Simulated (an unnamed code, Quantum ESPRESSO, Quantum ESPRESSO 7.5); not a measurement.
# 1T-CoClI, 1 layer: simulated STM images

Wanted: constant-height and constant-current maps of 1T-CoClI, 1 layer.

Calculated with Quantum ESPRESSO 7.5; plane-wave DFT, PBE, GBRV ultrasoft pseudopotentials (geometry and cross-check by the unnamed code with PAW datasets; geometry under PBE).

### Step 1. The starting structure

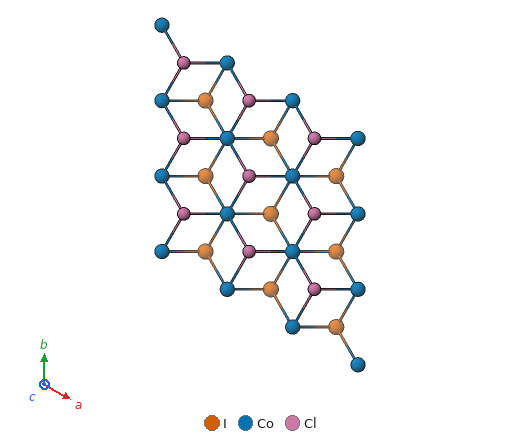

The starting structure, seen from above (iodine orange, cobalt blue, chlorine pink). 3×3×1 cells are drawn. Some periodic images of atoms are drawn too.

The cell holds 3 atoms: 1 I, 1 Co and 1 Cl. Its edges and angles: a = 3.585 Å, b = 3.585 Å, c = 18.479 Å, α = 90.0°, β = 90.0°, γ = 120.0°. It derives from CoClI. Vacuum lies along c.

This sheet is a model structure: its symmetry is held, and its stability is not tested here.

### Step 2. Relaxation with the unnamed code

The geometry comes first, from a plane-wave PAW code, so that the later runs on this slab share one structure.

input.yaml

```yaml
crystal:
  lattice:
    - [3.585201, 0.0, 0.0]
    - [-1.7926005, 3.1048751437, 0.0]
    - [0.0, 0.0, 18.4793226439]
  atoms:
    - { symbol: I, position: [0.6666666667, 0.3333333333, 0.4329163008] }
    - { symbol: Co, position: [0.0, 0.0, 0.5186821854], spin: 3.0 }
    - { symbol: Cl, position: [0.3333333333, 0.6666666667, 0.5670836992] }
magnetization:
  spin_polarized: true
kpoints:
  mp_grid: { grid: [12, 12, 1] }
hamiltonian:
  xc: pbe
scf:
  occupations: { method: fermi_dirac, width: 0.05 }
  convergence: { dr2_threshold: 1.0e-08 }
relax:
  f_tol: 0.02
output:
  write_potential: true
  write_density: true
  volumetric_format: npy
```

On the command line:

```sh
$ dft run input.yaml --threads 4 --pin off --max-ram 8192MiB --backend cpu --events-out ev --progress --plain --runs-dir out
```

Numbers of over 12 decimals in the logs are rounded to 6 here.

The log of the run:

```text
Engine: dft, aarch64-unknown-linux-gnu
Pseudopotentials: kind: paw
Pseudopotential: I, paw, valence charge 17, recommended cutoff 420 eV (normal), I.paw
Pseudopotential: Co, paw, valence charge 17, recommended cutoff 420 eV (normal), Co.paw
Pseudopotential: Cl, paw, valence charge 7, recommended cutoff 420 eV (normal), Cl.paw
Functional definition: PBE
  parameter kappa = 0.804
  parameter beta = 0.066725
  exchange = pbe_x(kappa = kappa, mu = beta*pi^2/3)
  correlation = pbe_c(beta = beta)
Crystal: 3 atoms, lattice volume = 205.704 Å³
Basis set: ecut = 420 eV, 3955 PW (Γ), exchange–correlation on 48×48×250 points (8 copies of the dense FFT grid, shifted against one another)
Bands: 27, of which v1, the nominal top of the filled ones, is band 21 counted from 1 (20 counted from 0)
Symmetry: 6 space group operations
Space group: P3m1 (ITA 156), of the structure as read, at distance tolerance 5.9e-5 Å
Magnetic group: BNS 156.49 (UNI 1279), of the structure as read, at distance tolerance 5.9e-5 Å
k-points: 19 of 144 (time reversal used)
Non-local potential: I, projectors of the file, l = 0: 2, l = 1: 2, l = 2: 2, l = 3: 2
Non-local potential: Co, projectors of the file, l = 0: 3, l = 1: 2, l = 2: 3, l = 3: 1
Non-local potential: Cl, projectors of the file, l = 0: 2, l = 1: 2, l = 2: 2
PAW form: soft (Blöchl's): semilocal exchange-correlation on the pseudo side does not see the compensation charge
PAW one-centre angular grid: I, 590 points (default); XC on 64 Gauss nodes
PAW one-centre angular grid: Co, 590 points (default); XC on 64 Gauss nodes
PAW one-centre angular grid: Cl, 110 points (default); XC on 64 Gauss nodes
Initial density: superposition of atomic densities (neutral atoms: chi_scale 0, normalization atom)
Starting moments: Σ|m| = 3 μB on 1 of 3 sites
Initial wavefunctions: pseudopotential atomic-orbital guess
Functional: x = pbe(κ = 0.804, μ = 0.219515), c = pbe(β = 0.066725)
iter 1 solved again at ethr=1.04e-3 eV; its pass at ethr=3.10e-3 eV (dr2=4.27e-1 eV) is discarded
SCF iter   1: F=—  HF=-13717.124619 eV  |F-HF|=—  |Δ(HF+E_count)|=         —  Δρ=1.51e-2 (↑8.49e-3 ↓1.51e-2)  dr2=4.56e-1  dr2_m=1.59e-1  M=2.935 μB ∫|m|=2.944 μB  β_m=0.30  ethr=1.04e-3  ⟨swp⟩=1.2  Hψ=8124  notcnv=0
Mixer restart at iter 1: flushing history
preconditioner: auto → LDOS  [metal: Δε(μ)=0.040 eV  Ē_g=10.567 eV  σ=0.050 eV  W_gap=0.19  n_scr=30 (ndim 8)  ℏωp=12.4 eV  f_vac=0.675  D(μ)=3.89/eV (n_scr^D=10)]
spin=Collinear: LDOS preconditioning applied to the charge; magnetization (m = ρ↑ − ρ↓) channel mixes plain (no charge-response kernel on spin).
SCF iter   2: F=—  HF=-13717.728278 eV  |F-HF|=—  |Δ(HF+E_count)|=   6.04e-1  Δρ=1.08e-2 (↑8.90e-3 ↓1.08e-2)  dr2=1.26e-1  dr2_m=1.27e-1  M=2.884 μB ∫|m|=2.897 μB  β_m=0.50  ethr=1.04e-3  ⟨swp⟩=4.2  Hψ=1890  notcnv=0  defer=2
SCF iter   3: F=—  HF=-13718.569596 eV  |F-HF|=—  |Δ(HF+E_count)|=         —  Δρ=2.75e-2 (↑2.63e-2 ↓2.75e-2)  dr2=1.39e-1  dr2_m=1.33e0  M=1.956 μB ∫|m|=2.027 μB  β_m=0.50  ethr=3.07e-4  ⟨swp⟩=3.4  Hψ=2499  notcnv=0  defer=50
Mixer restart at iter 3: flushing history
SCF iter   4: F=—  HF=-13718.692600 eV  |F-HF|=—  |Δ(HF+E_count)|=   1.23e-1  Δρ=2.26e-2 (↑2.17e-2 ↓2.26e-2)  dr2=6.98e-2  dr2_m=9.07e-1  M=1.652 μB ∫|m|=1.741 μB  β_m=0.34  ethr=3.07e-4  ⟨swp⟩=3.0  Hψ=1578  notcnv=0  defer=51
SCF iter   5: F=—  HF=-13718.762312 eV  |F-HF|=—  |Δ(HF+E_count)|=   6.97e-2  Δρ=1.07e-2 (↑1.07e-2 ↓8.88e-3)  dr2=3.02e-2  dr2_m=1.73e-1  M=1.201 μB ∫|m|=1.303 μB  β_m=0.66  ethr=1.70e-4  ⟨swp⟩=3.7  Hψ=2275  notcnv=0  defer=51
SCF iter   6: F=—  HF=-13718.758308 eV  |F-HF|=—  |Δ(HF+E_count)|=   4.00e-3  Δρ=5.13e-3 (↑5.13e-3 ↓4.02e-3)  dr2=1.03e-2  dr2_m=3.59e-2  M=1.026 μB ∫|m|=1.111 μB  β_m=0.63  ethr=7.38e-5  ⟨swp⟩=3.6  Hψ=2374  notcnv=0  defer=43
SCF iter   7: F=—  HF=-13718.760402 eV  |F-HF|=—  |Δ(HF+E_count)|=   2.09e-3  Δρ=1.76e-3 (↑1.39e-3 ↓1.76e-3)  dr2=4.39e-4  dr2_m=4.50e-3  M=1.047 μB ∫|m|=1.136 μB  β_m=0.74  ethr=2.52e-5  ⟨swp⟩=2.6  Hψ=2062  notcnv=0  defer=42
SCF iter   8: F=—  HF=-13718.760677 eV  |F-HF|=—  |Δ(HF+E_count)|=   2.75e-4  Δρ=2.58e-4 (↑1.75e-4 ↓2.58e-4)  dr2=2.44e-4  dr2_m=6.65e-5  M=1.030 μB ∫|m|=1.116 μB  β_m=0.72  ethr=1.07e-6  ⟨swp⟩=2.5  Hψ=2029  notcnv=0  defer=42
SCF iter   9: F=—  HF=-13718.760671 eV  |F-HF|=—  |Δ(HF+E_count)|=   6.31e-6  Δρ=4.12e-4 (↑4.12e-4 ↓3.92e-4)  dr2=2.43e-5  dr2_m=2.93e-4  M=1.028 μB ∫|m|=1.111 μB  β_m=0.77  ethr=5.96e-7  ⟨swp⟩=2.0  Hψ=1441  notcnv=0  defer=42
SCF iter  10: F=—  HF=-13718.760675 eV  |F-HF|=—  |Δ(HF+E_count)|=   3.55e-6  Δρ=2.03e-4 (↑2.03e-4 ↓1.76e-4)  dr2=9.04e-6  dr2_m=6.49e-5  M=1.029 μB ∫|m|=1.112 μB  β_m=0.88  ethr=5.92e-8  ⟨swp⟩=2.1  Hψ=1634  notcnv=0  defer=42
SCF iter  11: F=—  HF=-13718.760669 eV  |F-HF|=—  |Δ(HF+E_count)|=   5.21e-6  Δρ=2.58e-5 (↑1.58e-5 ↓2.58e-5)  dr2=1.20e-6  dr2_m=3.33e-7  M=1.029 μB ∫|m|=1.113 μB  β_m=0.86  ethr=2.20e-8  ⟨swp⟩=2.4  Hψ=1696  notcnv=0  defer=42
SCF iter  12: F=—  HF=-13718.760669 eV  |F-HF|=—  |Δ(HF+E_count)|=   8.21e-8  Δρ=2.50e-5 (↑1.90e-5 ↓2.50e-5)  dr2=1.04e-7  dr2_m=8.57e-7  M=1.029 μB ∫|m|=1.113 μB  β_m=0.93  ethr=2.93e-9  ⟨swp⟩=2.5  Hψ=1738  notcnv=0  defer=42
SCF iter  13: F=—  HF=-13718.760670 eV  |F-HF|=—  |Δ(HF+E_count)|=   1.47e-7  Δρ=2.96e-6 (↑1.22e-6 ↓2.96e-6)  dr2=1.78e-8  dr2_m=5.03e-9  M=1.029 μB ∫|m|=1.112 μB  β_m=0.82  ethr=2.53e-10  ⟨swp⟩=2.2  Hψ=1822  notcnv=0  defer=42
SCF iter  14: F=-13718.760670 eV  HF=-13718.760670 eV  |F-HF|=6.93e-10  |Δ(HF+E_count)|=   1.21e-8  Δρ=1.10e-6 (↑6.26e-7 ↓1.10e-6)  dr2=4.88e-9  dr2_m=1.07e-9  M=1.029 μB ∫|m|=1.112 μB  ethr=2.44e-11  ⟨swp⟩=7.0  Hψ=6367  notcnv=0
SCF 1 converged in 14 iterations: F = -13718.760670 eV  dr2 = 4.88e-9
  greatest PAW one-centre occupation: 1.002 electrons in one spin orbital (limit 2), on the Co atom at site 1 (counted from 0), in its partial waves of l = 1
relax step   1: F+E_penalty+E_count = -13718.76066957 eV  Δ(F+E_penalty+E_count) = +0.000e0 eV  max|allowed force component| = 2.139e0 eV/Å  Δτ_max = 0.0000 Å  (14 SCF iters, accepted)
Initial density: handed on by an earlier stage of this run
Starting moments: Σ|m| = 3 μB on 1 of 3 sites; this step starts from the density that it was given
Initial wavefunctions: those handed on with the density
iter 1 solved again at ethr=8.71e-5 eV; its pass at ethr=3.10e-3 eV (dr2=3.57e-2 eV) is discarded
SCF iter   1: F=—  HF=-13719.005695 eV  |F-HF|=—  |Δ(HF+E_count)|=         —  Δρ=9.32e-3 (↑9.32e-3 ↓7.61e-3)  dr2=3.09e-2  dr2_m=1.16e-1  M=1.235 μB ∫|m|=1.361 μB  β_m=0.30  ethr=8.71e-5  ⟨swp⟩=1.9  Hψ=5696  notcnv=0  defer=40
[...]
SCF iter   6: F=—  HF=-13719.085282 eV  |F-HF|=—  |Δ(HF+E_count)|=   7.18e-5  Δρ=1.73e-4 (↑6.86e-5 ↓1.73e-4)  dr2=4.08e-5  dr2_m=1.31e-5  M=2.623 μB ∫|m|=2.677 μB  β_m=0.89  ethr=3.60e-7  ⟨swp⟩=2.4  Hψ=1913  notcnv=0  defer=43
SCF iter   7: F=—  HF=-13719.085320 eV  |F-HF|=—  |Δ(HF+E_count)|=   3.81e-5  Δρ=4.06e-5 (↑2.71e-5 ↓4.06e-5)  dr2=2.83e-6  dr2_m=7.66e-7  M=2.623 μB ∫|m|=2.677 μB  β_m=0.95  ethr=9.95e-8  ⟨swp⟩=2.0  Hψ=1934  notcnv=0  defer=43
SCF iter   8: F=—  HF=-13719.085328 eV  |F-HF|=—  |Δ(HF+E_count)|=   7.54e-6  Δρ=1.56e-5 (↑1.23e-5 ↓1.56e-5)  dr2=4.47e-7  dr2_m=2.16e-7  M=2.624 μB ∫|m|=2.678 μB  β_m=0.90  ethr=6.90e-9  ⟨swp⟩=2.4  Hψ=1949  notcnv=0  defer=43
SCF iter   9: F=—  HF=-13719.085328 eV  |F-HF|=—  |Δ(HF+E_count)|=   2.58e-7  Δρ=4.89e-6 (↑4.40e-6 ↓4.89e-6)  dr2=7.11e-8  dr2_m=2.64e-8  M=2.624 μB ∫|m|=2.678 μB  β_m=0.89  ethr=1.09e-9  ⟨swp⟩=2.0  Hψ=1799  notcnv=0  defer=43
SCF iter  10: F=—  HF=-13719.085328 eV  |F-HF|=—  |Δ(HF+E_count)|=   2.99e-8  Δρ=2.30e-6 (↑1.50e-6 ↓2.30e-6)  dr2=1.55e-8  dr2_m=4.22e-9  M=2.624 μB ∫|m|=2.678 μB  β_m=0.89  ethr=1.73e-10  ⟨swp⟩=2.0  Hψ=1662  notcnv=0  defer=43
SCF iter  11: F=-13719.085328 eV  HF=-13719.085328 eV  |F-HF|=2.57e-9  |Δ(HF+E_count)|=   1.25e-8  Δρ=1.46e-6 (↑3.97e-7 ↓1.46e-6)  dr2=7.55e-9  dr2_m=1.22e-9  M=2.624 μB ∫|m|=2.678 μB  ethr=2.44e-11  ⟨swp⟩=6.5  Hψ=6227  notcnv=0
SCF 3 converged in 11 iterations: F = -13719.085328 eV  dr2 = 7.55e-9
relax step   3: F+E_penalty+E_count = -13719.08532789 eV  Δ(F+E_penalty+E_count) = -6.335e-3 eV  max|allowed force component| = 5.715e-1 eV/Å  Δτ_max = 0.1895 Å  (11 SCF iters, accepted)
[...]
relax step   4: F+E_penalty+E_count = -13719.13300209 eV  Δ(F+E_penalty+E_count) = -4.767e-2 eV  max|allowed force component| = 2.828e-1 eV/Å  Δτ_max = 0.0954 Å  (11 SCF iters, accepted)
[...]
relax step   5: F+E_penalty+E_count = -13719.14043339 eV  Δ(F+E_penalty+E_count) = -7.431e-3 eV  max|allowed force component| = 1.008e-1 eV/Å  Δτ_max = 0.0257 Å  (10 SCF iters, accepted)
SCF iter   1: F=—  HF=-13719.140602 eV  |F-HF|=—  |Δ(HF+E_count)|=         —  Δρ=1.58e-3 (↑5.01e-4 ↓1.58e-3)  dr2=2.84e-3  dr2_m=1.57e-3  M=2.627 μB ∫|m|=2.679 μB  β_m=0.65  ethr=6.72e-5  ⟨swp⟩=4.1  Hψ=2553  notcnv=0  defer=50
preconditioner: auto → LDOS  [metal: Δε(μ)=0.037 eV  Ē_g=9.748 eV  σ=0.050 eV  W_gap=0.18  n_scr=8 (ndim 8)  ℏωp=12.4 eV  f_vac=0.655  D(μ)=3.80/eV (n_scr^D=10)]
spin=Collinear: LDOS preconditioning applied to the charge; magnetization (m = ρ↑ − ρ↓) channel mixes plain (no charge-response kernel on spin).
SCF iter   2: F=—  HF=-13719.141283 eV  |F-HF|=—  |Δ(HF+E_count)|=   6.82e-4  Δρ=5.08e-4 (↑2.48e-4 ↓5.08e-4)  dr2=2.47e-4  dr2_m=1.94e-4  M=2.631 μB ∫|m|=2.683 μB  β_m=0.57  ethr=6.93e-6  ⟨swp⟩=2.4  Hψ=1921  notcnv=0  defer=50
SCF iter   3: F=—  HF=-13719.141460 eV  |F-HF|=—  |Δ(HF+E_count)|=   1.77e-4  Δρ=1.51e-4 (↑8.69e-5 ↓1.51e-4)  dr2=3.46e-5  dr2_m=2.06e-5  M=2.634 μB ∫|m|=2.686 μB  β_m=0.61  ethr=6.02e-7  ⟨swp⟩=2.3  Hψ=1833  notcnv=0  defer=50
SCF iter   4: F=—  HF=-13719.141485 eV  |F-HF|=—  |Δ(HF+E_count)|=   2.45e-5  Δρ=7.32e-5 (↑7.32e-5 ↓3.71e-5)  dr2=4.28e-6  dr2_m=4.87e-6  M=2.635 μB ∫|m|=2.687 μB  β_m=0.69  ethr=8.43e-8  ⟨swp⟩=2.0  Hψ=1747  notcnv=0  defer=50
SCF iter   5: F=—  HF=-13719.141487 eV  |F-HF|=—  |Δ(HF+E_count)|=   1.57e-6  Δρ=2.71e-5 (↑1.48e-5 ↓2.71e-5)  dr2=1.12e-6  dr2_m=6.98e-7  M=2.636 μB ∫|m|=2.688 μB  β_m=0.73  ethr=1.04e-8  ⟨swp⟩=2.1  Hψ=1780  notcnv=0  defer=50
SCF iter   6: F=—  HF=-13719.141487 eV  |F-HF|=—  |Δ(HF+E_count)|=   4.79e-7  Δρ=7.81e-6 (↑7.81e-6 ↓4.79e-6)  dr2=2.63e-7  dr2_m=2.61e-8  M=2.636 μB ∫|m|=2.688 μB  β_m=0.66  ethr=2.72e-9  ⟨swp⟩=2.5  Hψ=1969  notcnv=0  defer=50
SCF iter   7: F=—  HF=-13719.141487 eV  |F-HF|=—  |Δ(HF+E_count)|=   3.25e-8  Δρ=1.85e-6 (↑1.46e-6 ↓1.85e-6)  dr2=4.64e-9  dr2_m=2.31e-9  M=2.636 μB ∫|m|=2.688 μB  β_m=0.72  ethr=6.43e-10  ⟨swp⟩=2.0  Hψ=1396  notcnv=0  defer=50
SCF iter   8: F=—  HF=-13719.141487 eV  |F-HF|=—  |Δ(HF+E_count)|=   3.85e-8  Δρ=1.48e-6 (↑8.95e-7 ↓1.48e-6)  dr2=1.02e-9  dr2_m=1.91e-9  M=2.636 μB ∫|m|=2.688 μB  β_m=0.86  ethr=1.13e-11  ⟨swp⟩=2.1  Hψ=1819  notcnv=0  defer=50
SCF iter   9: F=-13719.141487 eV  HF=-13719.141487 eV  |F-HF|=4.89e-10  |Δ(HF+E_count)|=   8.62e-9  Δρ=1.85e-6 (↑3.35e-7 ↓1.85e-6)  dr2=3.22e-9  dr2_m=1.93e-9  M=2.636 μB ∫|m|=2.688 μB  ethr=2.48e-12  ⟨swp⟩=6.1  Hψ=5935  notcnv=0
SCF 6 converged in 9 iterations: F = -13719.141487 eV  dr2 = 3.22e-9
relax step   6: F+E_penalty+E_count = -13719.14148706 eV  Δ(F+E_penalty+E_count) = -1.054e-3 eV  max|allowed force component| = 6.917e-3 eV/Å  Δτ_max = 0.0147 Å  (9 SCF iters, accepted)
NSCF: frozen V_eff on 19 k-points
the band table was solved once a step of the walk had ended and its energy, with any forces and stress, was formed, with the checks that follow a solve (7147 applications of the Hamiltonian). They found nothing against the state; the energy, forces and stress were not computed again (output.eigenvalues in the input reference)
WARN: The output density's exchange-correlation potential varies sharply where the density is thin. Do not read a vacuum level from v_tot or v_xc, or from such a field of the output density. On a cell that repeats whose density bears no net charge and no dipole along the vacuum's axis use v_es (v_loc + v_h of the components); under efield.dipole_correction with no amplitude use v_es + v_field, which holds any externa [...]
SCF converged after 9 iterations
Magnetization: 2.6359 μB (21.8179 up, 19.1821 down)
Absolute magnetization: 2.6879 μB (∫|ρ↑−ρ↓|, with the PAW one-centre terms)
Spin contamination: 0.0553 ħ² per cell (⟨S²⟩ above its minimum at these occupations)
Per-site moments (μB) at R_I (Å): [(0.098038, 1.123686), (2.230174, 0.995806), (0.145968, 0.995806)]
Free energy (F): -13719.141487 eV
Harris-Foulkes:  -13719.141487 eV  (|F-HF|=4.89e-10)
Internal energy: -13719.109132 eV  (E = F + TS)
E sigma→0 (E₀):  -13719.125309 eV
Entropy (-TS):   -0.032355 eV (-10.785 meV/atom)
Fermi energy:    -0.647478 eV
--- Per-component energies (eV) ---
  E_band       = -1128.625002
  E_kinetic    = 796.509510
  E_local      = -30537.630794  (includes V_loc(G=0)·N_el)
  E_nonlocal   = 403.838781
  E_hartree    = 14784.508067
  E_xc         = -390.722030
  E_vxc        = -451.169850  (∫ρ·V_xc dr)
  E_paw        = -6995.676119  (= ΣΔE_a)
  E_vpaw       = -909.186100  (= ΣTr[D̂ρ^β])
  E_aug_tail   = 0.000162  (compensation charges beyond the density's cutoff)
  E_ewald      = 8220.063290
  E_smearing   = -0.032355  (= −TS)
  E_closure    = -0.000000  (closes the sum)
  Σ components = -13719.141487   (vs F -13719.141487, Δ=0.00e0)
--- Forces (eV/Å), atoms counted from 1 ---
  atom   1  I      0.00000000    -0.00000000    -0.00340140
  atom   2  Co     0.00000000     0.00000000     0.00692047
  atom   3  Cl     0.00000000     0.00000000    -0.00350877
  max |Σ_I F_I| component: 1.03e-5 eV/Å
--- Band table (eV; the first three rows and the last of 38) ---
  k-point 0 ↑: bands = [... 17 lower, -2.8070, -2.0445, -2.0445, -0.1670, -0.1670, 2.8170, 4.0263, 4.5841, ... 2 higher]
  k-point 1 ↑: bands = [... 17 lower, -2.7915, -2.0872, -2.0219, -0.6145, -0.2629, 3.0336, 4.1771, 4.6897, ... 2 higher]
  k-point 2 ↑: bands = [... 17 lower, -2.7727, -2.1479, -2.0103, -1.4351, -0.4811, 3.5323, 4.4997, 4.9507, ... 2 higher]
  k-point 18 ↓: bands = [... 17 lower, -0.9378, -0.8667, -0.7117, 0.3670, 0.8784, 3.8624, 5.4731, 6.4185, ... 2 higher]
--- Relaxed structure (6 steps of the walk, 6 accepted, 0 SCFs on fresh bases) ---
  F+E_penalty+E_count = -13719.14148706 eV   max|allowed force component| = 6.917e-3 eV/Å
  atoms:
    - { symbol: I, position: [0.666667, 0.333333, 0.419932] }
    - { symbol: Co, position: [0, 0, 0.515763] }
    - { symbol: Cl, position: [0.333333, 0.666667, 0.582987] }
```

Elapsed: 45 s, on 4 threads of Arm Neoverse V1, shared host; peak memory 0.66 GiB; 2.8 min of CPU time.

The steps of the relaxation:

```
step  energy less that of the first step (eV)  largest force component (eV/Å)
   1                                   0.0000                          2.1387
   2                                  -0.3183                          0.7158
   3                                  -0.3247                          0.5715
   4                                  -0.3723                          0.2828
   5                                  -0.3798                          0.1008
   6                                  -0.3808                          0.0069
```

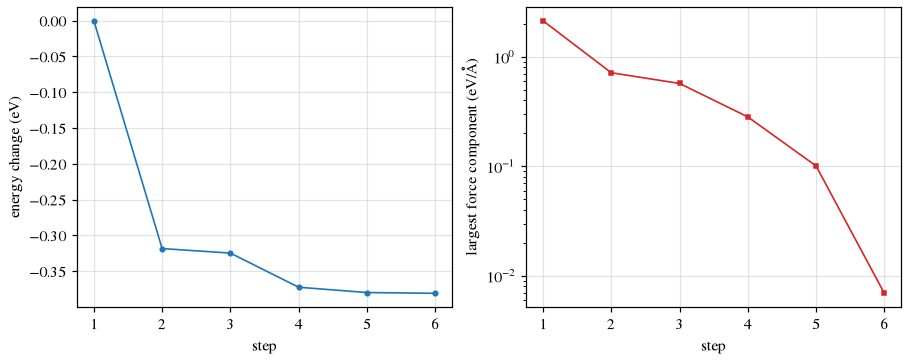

Energy and largest force along the relaxation.

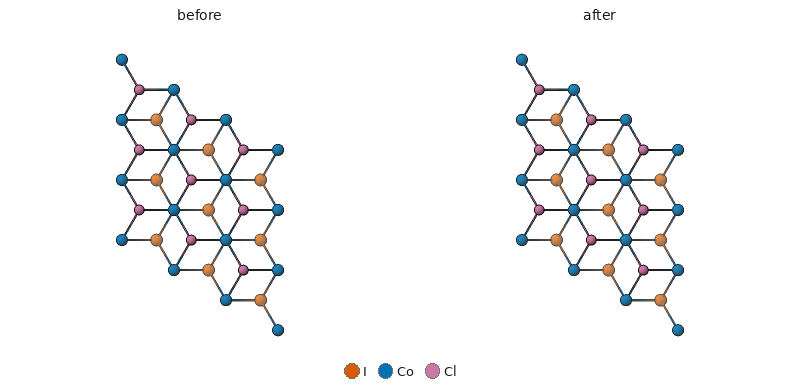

Before and after, at one scale.

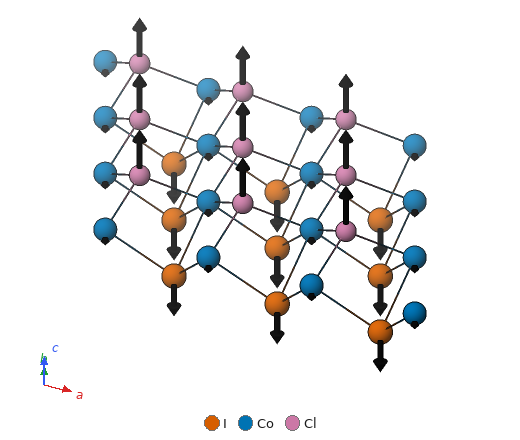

Displacements in the relaxation, exaggerated; the longest in the cell stands for 0.29 Å. 3×3×1 cells are drawn. Some periodic images of atoms are drawn too.

The atoms that moved most (Å):

```
atom     dx     dy      dz  length
 Cl3  0.000  0.000   0.294   0.294
  I1  0.000  0.000  -0.240   0.240
 Co2  0.000  0.000  -0.054   0.054
```

Final coordinates:

```xyz
3
Lattice="3.5852 0.0000 0.0000 -1.7926 3.1049 0.0000 0.0000 0.0000 18.4793" Properties=species:S:1:pos:R:3
I     1.7926    1.0350    7.7601
Co    0.0000    0.0000    9.5310
Cl    0.0000    2.0699   10.7732
```

The relaxation lowers the energy by 127 meV an atom.

Numbers from this step:

```
free energy             : -13719.1415 eV
energy at zero smearing : -13719.1253 eV
smearing term TS        : 0.03236 eV
Fermi energy            : -0.6475 eV
magnetization           : 2.636 μB
absolute magnetization  : 2.688 μB
site moments            : 0.09804, 2.230, 0.1460 μB
symmetry operations     : 6
```

(Continued in part 2 of 5.)

[Logs are printed without paths, hosts, clocks, repeated set-up lines and the standing remarks that a program may print on its own settings, such as how far it seeks lower states.]

[Hosts, paths, dates, database ids (printed as entryN), source tags and the programs' standing remarks are cut or masked in the printed files.]

[Maps of the electrostatic potential energy from the unnamed code leave out the sawtooth potential of an applied field or a dipole correction, so their vacuum need not be flat; planar profiles and work functions include it.]
